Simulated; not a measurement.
## Electronic structure of CH6BFN2O (SMILES NB(O)NCF) in real space

Input

```
crystal:
  periodic: [false, false, false]
  atoms:
    - {symbol: N, position_ang: [-0.499571, -1.410957, 0.681344]}
    - {symbol: B, position_ang: [0.549888, -0.474386, 0.601600]}
    - {symbol: O, position_ang: [1.688568, -0.712819, 1.339526]}
    - {symbol: N, position_ang: [0.450701, 0.679706, -0.256787]}
    - {symbol: C, position_ang: [-0.626435, 0.915709, -1.119238]}
    - {symbol: F, position_ang: [-1.771907, 1.373304, -0.444968]}
    - {symbol: H, position_ang: [-0.402967, -2.238201, 1.241806]}
    - {symbol: H, position_ang: [-1.445633, -1.191018, 0.429985]}
    - {symbol: H, position_ang: [2.430511, -0.160016, 1.093034]}
    - {symbol: H, position_ang: [1.014773, 1.488884, -0.056707]}
    - {symbol: H, position_ang: [-0.925488, -0.008635, -1.618322]}
    - {symbol: H, position_ang: [-0.385641, 1.683229, -1.857373]}
basis:
  gaussian: {orbitals: def2-TZVPP}
hamiltonian: {xc: pbe0, dispersion: d4}
output: {orbitals: {seedname: orbitals}}
```

Launched as:

```sh
dft run in.yaml --threads 4 --pin off --events-out ev --progress --plain --max-ram 10444MiB
```

Geometry: PBE0-D4/def2-TZVP.

Level of theory: RKS PBE0-D4/def2-TZVPP.

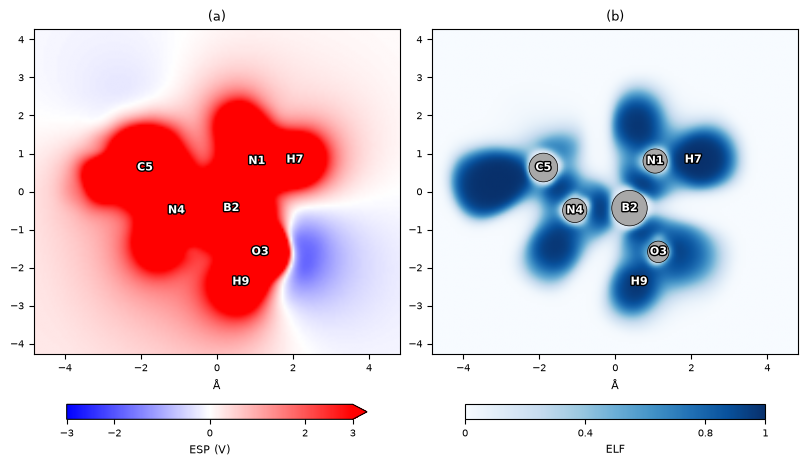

Figure 1. (a) electrostatic potential; (b) ELF on the plane of atoms N1, B2 and N4. Grey discs cover the atomic cores in the ELF map.

> What do the fields say about this system?

The plane passes through N, B, O, C and H nuclei.
B–O (1.38 Å): the ELF peaks at about 0.90 between the atoms; a polar covalent bond.
C–N (1.40 Å): the ELF peaks at about 0.95 between the atoms, as expected for localised, covalent bonding.
B–N (1.41 Å): the ELF peaks at about 0.95 between the atoms; a short, strongly polar bond.
O–H (0.96 Å): the ELF climbs to about 1 towards the hydrogen, as it does in any bond to H (an ordinary covalent bond to hydrogen).
N–H (1.00 Å): the ELF climbs to about 1 towards the hydrogen: an ordinary covalent bond to hydrogen.
The ELF also peaks beside O3, away from the bonds: lone-pair regions.
In this plane, outside the dense part of the molecule, the potential is most negative (−1.8 V) near O3.

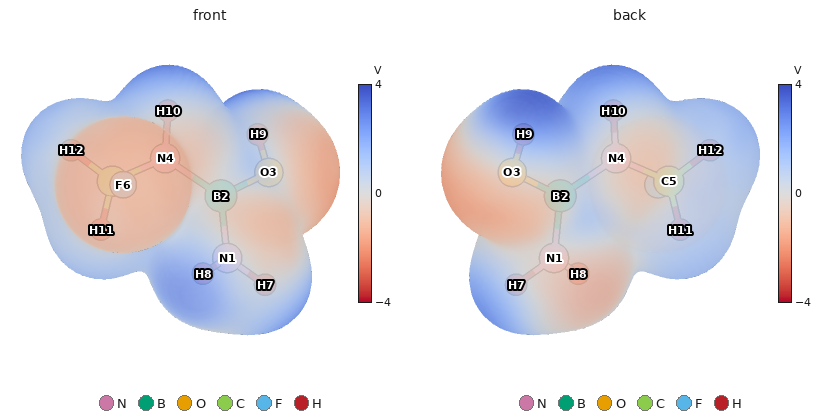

Figure 2. The molecular electrostatic potential painted on the density surface at 0.004 e/bohr³, seen from the front and from behind; the colour scale runs from red (negative) to blue (positive).

> Describe the electrostatic potential map.

The most negative region (about −1.6 V) lies over O3, the most positive (about +3.3 V) over H9. O3 is a likely acceptor of a hydrogen bond.

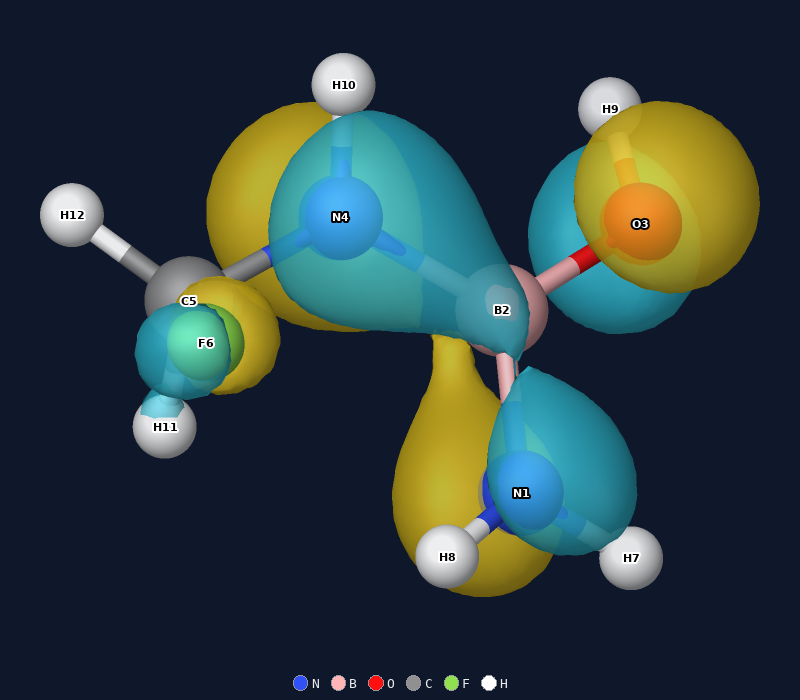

Figure 3. The HOMO−1 at ±0.15 Å⁻³ᐟ² (yellow and cyan are the two phases), seen at a tilt.

> Where does this orbital lie, and at what energy?

Its weight (Hirshfeld) is mainly on N4 (about 30 %), O3 (about 25 %), N1 (about 15 %) and B2 (about 10 %); largely a combination of lone pairs on N4, O3 and N1. Its energy is −8.13 eV.

Timing: the PBE0-D4/def2-TZVPP single point behind this (12 atoms in its input) took 2 s (wall time) on 4 threads of Intel Xeon 6975P-C. The host was shared, so the time is rough. The program was a development build.
